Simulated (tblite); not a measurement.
# Run report: C3H5AlFO (charge +1), geometry relaxation

The run: geometry relaxation of C3H5AlFO, charge +1. Method and program: GFN2-xTB geometry optimisation, gas phase (tblite 0.8.0).

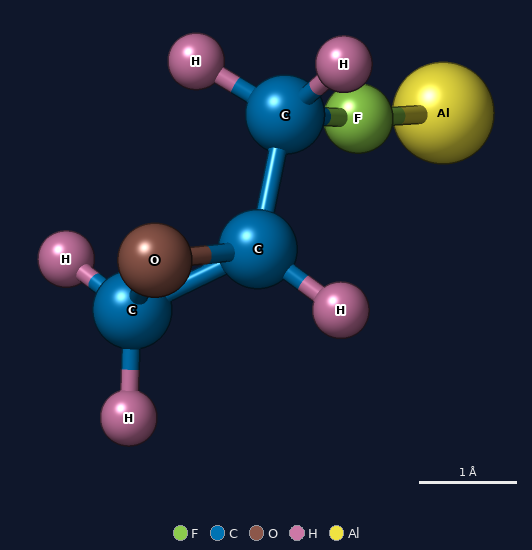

**Figure 1.** The structure as given in the input (ball-and-stick view, seen at a tilt). Sticks mark near contacts. Bond lengths as drawn: Al–F 1.85 Å, C–C 1.49 Å, C–F 1.39 Å, C–H 1.08 to 1.12 Å and C–O 1.41 to 1.42 Å.

**Input file**
```
{"job": {"kind": "relax", "xc": "GFN2-xTB", "basis": "xTB"}, "charge": 1, "multiplicity": 1}
F      1.945400    -0.831600    -0.438400
C      1.183400     0.304600    -0.173700
C     -0.070000    -0.096900     0.532900
C     -1.321900    -0.275700    -0.251900
O     -1.099700     0.887900     0.518200
H      0.958100     0.837600    -1.092700
H      1.790800     0.962500     0.490800
H      0.045100    -0.613600     1.488600
H     -1.293000    -0.189400    -1.324900
H     -2.103600    -0.961700     0.168200
Al     2.962600    -2.290400    -0.965700
```

The first line tells a small driver script what to run in tblite; the rest is the geometry in Å.

Machine: 1 CPU thread, shared host.

Launch command:
```bash
OMP_NUM_THREADS=1 python <driver script> task.json out
```

**Output**
```
step      E/eV     max force
  0    -498.39950    2.325
  1    -498.55471    0.815
  2    -498.58139    0.369
  3    -498.58937    0.188
  4    -498.59171    0.168
  5    -498.59358    0.157
  6    -498.59528    0.114
  7    -498.59642    0.093
  8    -498.59710    0.084
  9    -498.59759    0.079
 10    -498.59811    0.069
 11    -498.59863    0.066
 12    -498.59909    0.067
 13    -498.59960    0.068
 14    -498.60025    0.097
 15    -498.60097    0.103
 16    -498.60161    0.078
 17    -498.60215    0.063
 18    -498.60263    0.064
 19    -498.60306    0.073
 20    -498.60342    0.065
 21    -498.60366    0.047
 22    -498.60383    0.032
 23    -498.60400    0.048
 24    -498.60419    0.050
 25    -498.60439    0.044
 26    -498.60458    0.042
 27    -498.60478    0.038
 28    -498.60504    0.058
 29    -498.60544    0.071
 30    -498.60611    0.075
 31    -498.60724    0.107
 32    -498.60870    0.117
 33    -498.61009    0.127
 34    -498.61138    0.113
 35    -498.61239    0.082
 36    -498.61331    0.082
 37    -498.61426    0.101
 38    -498.61522    0.080
 39    -498.61612    0.132
 40    -498.61713    0.109
 41    -498.61812    0.103
 42    -498.61928    0.087
 43    -498.62030    0.119
 44    -498.62148    0.139
 45    -498.62159    0.155
 46    -498.62272    0.061
 47    -498.62323    0.059
 48    -498.62395    0.084
 49    -498.62446    0.098
 50    -498.62514    0.070
 51    -498.62575    0.051
 52    -498.62610    0.050
 53    -498.62642    0.066
 54    -498.62675    0.045
 55    -498.62722    0.052
 56    -498.62748    0.072
 57    -498.62785    0.060
 58    -498.62862    0.049
 59    -498.62886    0.052
 60    -498.62968    0.069
 61    -498.63052    0.090
 62    -498.63172    0.101
 63    -498.63262    0.074
 64    -498.63315    0.108
 65    -498.63341    0.072
 66    -498.63382    0.056
 67    -498.63427    0.063
 68    -498.63474    0.065
 69    -498.63526    0.051
 70    -498.63571    0.063
 71    -498.63625    0.066
 72    -498.63691    0.077
 73    -498.63744    0.077
 74    -498.63779    0.107
 75    -498.63816    0.039
 76    -498.63824    0.038
 77    -498.63834    0.035
 78    -498.63844    0.039
 79    -498.63866    0.052
 80    -498.63892    0.042
 81    -498.63911    0.058
 82    -498.63940    0.056
 83    -498.63525    0.480
 84    -498.63991    0.056
 85    -498.64045    0.057
 86    -498.63642    0.211
 87    -498.64188    0.123
 88    -498.63826    0.718
 89    -498.64521    0.163
 90    -498.64843    0.114
 91    -498.65201    0.660
 92    -498.66143    0.196
 93    -498.67250    0.227
 94    -498.67824    1.157
 95    -498.69137    0.480
 96    -498.70232    0.635
 97    -498.72396    1.353
 98    -498.74858    2.015
 99    -498.80216    2.439
100    -498.87427    2.768
101    -498.98968    2.741
102    -499.17082    2.206
103    -499.38457    1.502
104    -499.49893    1.488
105    -499.56702    0.745
106    -499.28861    3.789
107    -499.62236    0.748
108    -499.61768    1.199
109    -499.68916    0.514
110    -499.71963    0.493
111    -499.75172    0.625
112    -499.77085    0.372
113    -499.78516    0.353
114    -499.80005    0.524
115    -499.81698    0.486
116    -499.83194    0.365
117    -499.84433    0.396
118    -499.85621    0.314
119    -499.86640    0.232
120    -499.86951    0.139
121    -499.87154    0.080
122    -499.87207    0.077
123    -499.87243    0.050
124    -499.87277    0.050
125    -499.87308    0.047
126    -499.87340    0.044
127    -499.87369    0.047
128    -499.87401    0.045
129    -499.87444    0.053
130    -499.87509    0.068
131    -499.87605    0.101
132    -499.87746    0.126
133    -499.87945    0.169
134    -499.88223    0.184
135    -499.88558    0.153
136    -499.88879    0.152
137    -499.88225    0.495
138    -499.89155    0.143
139    -499.89253    0.075
140    -499.89367    0.076
141    -499.89449    0.097
142    -499.89501    0.080
143    -499.89539    0.052
144    -499.89553    0.031
145    -499.89567    0.025
146    -499.89573    0.024
147    -499.89578    0.021
148    -499.89580    0.016
149    -499.89581    0.013
150    -499.89582    0.009
```

**Trajectory as extended XYZ (Å, eV, eV/Å), 9 of the 151 frames kept, from step=0 to step=150**
```
11
Properties=species:S:1:pos:R:3:forces:R:3 step=0 energy=-498.39950
F     1.9454   -0.8316   -0.4384    1.2550  -1.5360  -0.7480
C     1.1834    0.3046   -0.1737   -0.3670   1.9680   1.1820
C    -0.0700   -0.0969    0.5329   -1.7790   0.4250   0.0990
C    -1.3219   -0.2757   -0.2519   -0.2960  -0.3670   1.4340
O    -1.0997    0.8879    0.5182    0.8000  -1.1940  -0.5980
H     0.9581    0.8376   -1.0927    0.0740  -0.0650  -0.3140
H     1.7908    0.9625    0.4908   -0.1270  -0.3480  -0.3800
H     0.0451   -0.6136    1.4886    0.0290   0.0690  -0.1810
H    -1.2930   -0.1894   -1.3249   -0.0800   0.1670  -0.1440
H    -2.1036   -0.9617    0.1682    0.7050   0.6450  -0.4980
Al    2.9626   -2.2904   -0.9657   -0.2140   0.2370   0.1490
11
Properties=species:S:1:pos:R:3:forces:R:3 step=19 energy=-498.60306
F     1.9726   -0.8478   -0.5512    0.0160  -0.0420  -0.0140
C     1.1634    0.3639   -0.1425    0.0090   0.0200   0.0060
C    -0.0955   -0.0816    0.5426    0.0210  -0.0130  -0.0240
C    -1.3240   -0.3086   -0.2385    0.0050   0.0260   0.0220
O    -1.1071    0.8663    0.4798   -0.0450   0.0010   0.0090
H     0.9639    0.9003   -1.0720    0.0200  -0.0110   0.0030
H     1.8410    0.9144    0.5108    0.0130   0.0040   0.0000
H     0.0367   -0.5808    1.5003   -0.0080   0.0030   0.0040
H    -1.3092   -0.2074   -1.3184    0.0230  -0.0330   0.0010
H    -2.0804   -0.9739    0.1613    0.0000  -0.0050  -0.0100
Al    2.9360   -2.3116   -0.9207   -0.0540   0.0490   0.0020
11
Properties=species:S:1:pos:R:3:forces:R:3 step=38 energy=-498.61522
F     1.9001   -0.8206   -0.5712    0.0410  -0.0270  -0.0200
C     1.1761    0.4305   -0.0885    0.0270  -0.0190  -0.0170
C    -0.0925   -0.0064    0.5775    0.0100   0.0340   0.0060
C    -1.2522   -0.3819   -0.2555    0.0570  -0.0300   0.0190
O    -1.1698    0.8489    0.3875   -0.0100  -0.0610  -0.0460
H     1.0003    1.0096   -0.9973    0.0010   0.0120   0.0360
H     1.9030    0.9018    0.5746   -0.0380  -0.0110  -0.0230
H     0.0184   -0.4243    1.5753   -0.0400  -0.0140   0.0020
H    -1.1656   -0.3598   -1.3377    0.0110   0.0070  -0.0020
H    -1.9688   -1.0950    0.1356   -0.0330   0.0590   0.0420
Al    2.6483   -2.3695   -1.0488   -0.0270   0.0490   0.0020
11
Properties=species:S:1:pos:R:3:forces:R:3 step=56 energy=-498.62748
F     1.8363   -0.7444   -0.6048   -0.0260   0.0160   0.0100
C     1.2136    0.4964    0.0025    0.0080   0.0300   0.0090
C    -0.0941    0.0924    0.6147   -0.0350   0.0460  -0.0070
C    -1.1075   -0.5314   -0.2619    0.0100   0.0080   0.0190
O    -1.1979    0.7934    0.1380    0.0600  -0.0400   0.0000
H     1.0782    1.1743   -0.8439    0.0260  -0.0240   0.0230
H     1.9626    0.8563    0.7079   -0.0130  -0.0330  -0.0230
H    -0.0863   -0.1382    1.6767   -0.0320   0.0170  -0.0280
H    -0.8647   -0.7045   -1.3125   -0.0180   0.0150  -0.0140
H    -1.8353   -1.2115    0.1632   -0.0120  -0.0300   0.0340
Al    2.0926   -2.3495   -1.3285    0.0320  -0.0060  -0.0230
11
Properties=species:S:1:pos:R:3:forces:R:3 step=75 energy=-498.63816
F     1.7706   -0.7475   -0.6469    0.0020   0.0080  -0.0110
C     1.2374    0.4777    0.0640    0.0020   0.0100  -0.0020
C    -0.1330    0.1764    0.5974   -0.0050  -0.0020   0.0070
C    -1.0818   -0.6112   -0.2144   -0.0060   0.0140   0.0020
O    -1.1861    0.7658   -0.0985    0.0150  -0.0350   0.0060
H     1.2174    1.2399   -0.7177    0.0100  -0.0010   0.0040
H     1.9862    0.6828    0.8277   -0.0200  -0.0020   0.0010
H    -0.2296    0.1549    1.6793    0.0000   0.0020  -0.0130
H    -0.7645   -0.9918   -1.1930    0.0020   0.0020   0.0040
H    -1.8448   -1.2006    0.2822    0.0020   0.0110   0.0010
Al    2.0255   -2.2132   -1.6288   -0.0020  -0.0070   0.0010
11
Properties=species:S:1:pos:R:3:forces:R:3 step=94 energy=-498.67824
F     1.6931   -0.5477   -0.8415   -0.0390  -0.0790  -0.0950
C     1.3011    0.4454    0.1723    0.0270   0.2250   0.1080
C    -0.1797    0.2990    0.4614   -0.2590   0.0800   0.0410
C    -1.0087   -0.7911   -0.0865    0.2130   0.4390  -0.1970
O    -1.0817    0.5254   -0.5963    0.5390  -0.7780   0.6650
H     1.5323    1.4251   -0.2883   -0.0370  -0.3840   0.2150
H     1.9360    0.2244    1.0503   -0.2890   0.1280  -0.3740
H    -0.4360    0.7333    1.4465   -0.0100  -0.1600  -0.5450
H    -0.5493   -1.5486   -0.7772   -0.1790   0.2950   0.2930
H    -1.8617   -1.1506    0.4829    0.0380   0.0880  -0.1380
Al    1.6519   -1.8812   -2.0721   -0.0040   0.1450   0.0270
11
Properties=species:S:1:pos:R:3:forces:R:3 step=112 energy=-499.77085
F     1.8609   -0.3248   -0.8207   -0.1430   0.0510   0.1000
C     1.3925    0.3479    0.3080   -0.1540  -0.2620  -0.0010
C    -0.1299    0.3334    0.2048    0.1490  -0.2350   0.0620
C    -0.7379   -0.9935    0.1581    0.0880   0.0830   0.0130
O    -0.5701   -0.1962   -1.0418    0.0520  -0.2790   0.2370
H     1.8328    1.3432    0.2866   -0.0010   0.0800   0.0740
H     1.6856   -0.2408    1.1910    0.2220   0.2600  -0.1460
H    -0.6702    1.1843    0.5936   -0.0870   0.1720  -0.0630
H    -0.0394   -1.8270    0.2473   -0.2870  -0.0710  -0.1280
H    -1.7661   -1.1840    0.4543    0.1000   0.1090  -0.0720
Al    0.1390   -0.7090   -2.6299    0.0610   0.0910  -0.0760
11
Properties=species:S:1:pos:R:3:forces:R:3 step=131 energy=-499.87605
F     1.9359   -0.2615   -0.8449   -0.0080   0.0050   0.0350
C     1.4298    0.2785    0.3353    0.0570   0.0510  -0.0660
C    -0.0833    0.2594    0.1829    0.0080   0.0120  -0.0600
C    -0.8448   -0.9828    0.2177   -0.0160  -0.0210  -0.0480
O    -0.4833   -0.3812   -1.0416    0.0070   0.0170   0.0290
H     1.8218    1.2988    0.4027   -0.0340  -0.0540   0.0390
H     1.7928   -0.3361    1.1667   -0.0400   0.0030  -0.0640
H    -0.6005    1.1954    0.3742    0.0170   0.0180   0.0330
H    -0.3383   -1.9226    0.4047   -0.0260   0.0000   0.0640
H    -1.9082   -0.9570    0.4346    0.0290  -0.0290  -0.0070
Al    0.2754   -0.4575   -2.6810    0.0070   0.0000   0.0440
11
Properties=species:S:1:pos:R:3:forces:R:3 step=150 energy=-499.89582
F     1.9427    0.1406   -0.9643    0.0000   0.0000   0.0010
C     1.4267    0.2707    0.3255    0.0010   0.0030   0.0000
C    -0.0787    0.2570    0.1376   -0.0030   0.0010   0.0050
C    -0.8689   -0.9607    0.2747   -0.0040  -0.0080   0.0030
O    -0.4243   -0.5250   -1.0210    0.0030   0.0070   0.0040
H     1.7919    1.2161    0.7325   -0.0010  -0.0010  -0.0020
H     1.8009   -0.5796    0.9035   -0.0020  -0.0010  -0.0030
H    -0.5813    1.2197    0.1835    0.0020   0.0000  -0.0040
H    -0.4014   -1.8759    0.6189   -0.0010  -0.0030   0.0020
H    -1.9414   -0.8941    0.4264    0.0070   0.0020  -0.0040
Al    0.3311   -0.5354   -2.6659   -0.0010  -0.0010   0.0000
```

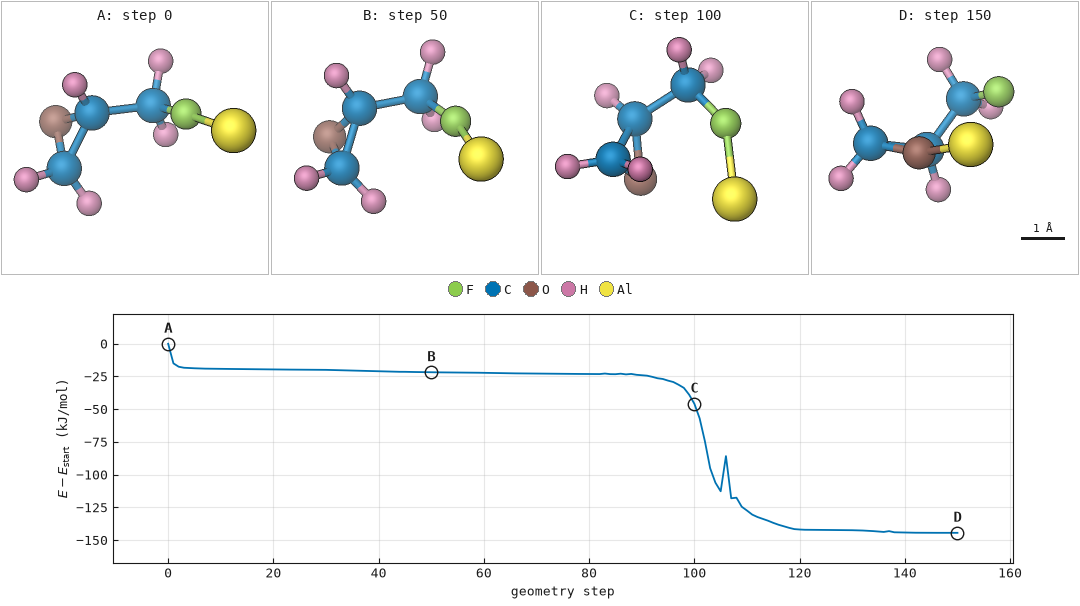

**Figure 2.** Frames of the relaxation (ball-and-stick view, seen at a tilt) above the curves, on which the letters mark them (steps are counted from 0).

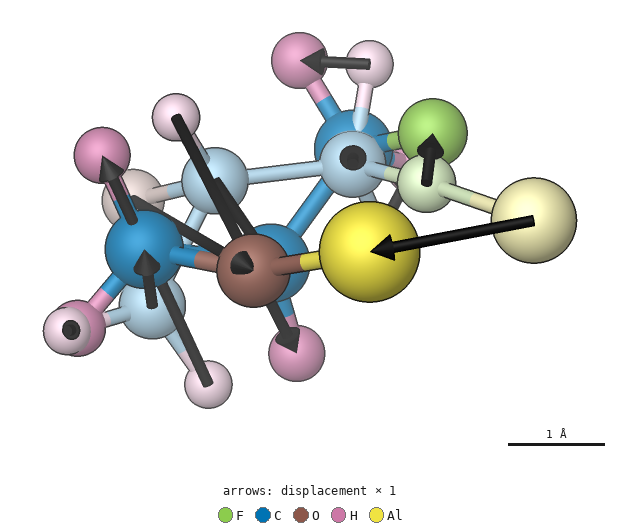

**Figure 3.** Start (faint) and end (solid) with the displacements as black arrows, at true length (ball-and-stick view, seen at a tilt). The two geometries are laid on each other by the best rigid fit. After 150 geometry steps the energy has fallen by 144.4 kJ/mol. Largest force component: 2 eV/Å at the start, 0.008 eV/Å at the end. H8 moves most after the best rigid fit: 3.22 Å. By element the largest moves are H 3.22 Å, O 2.60 Å, Al 1.76 Å, C 1.11 Å, F 0.68 Å. Among the contacts that change: O5–Al11 5.367 → 1.810 Å, F1–Al11 1.855 → 2.439 Å, C3–C4 1.488 → 1.458 Å, C4–O5 1.413 → 1.437 Å. New bonds form: O5–Al11 (5.37 → 1.81 Å). Bonds break: F1–Al11 (1.85 → 2.44 Å). Among the angles that change: F1–C2–C3 109.2° → 104.6°, C2–C3–O5 114.6° → 110.0°, O5–C4–H9 118.2° → 114.1°. (Atoms are counted from 1 in the order of the input.)

**Results in brief**

- outcome: converged
- total energy: −499.8958 eV
- wall time: 0.63 s
- peak memory: 0.44 GiB

Hardware used: one thread of Arm Neoverse V2. The machine was shared with other jobs.
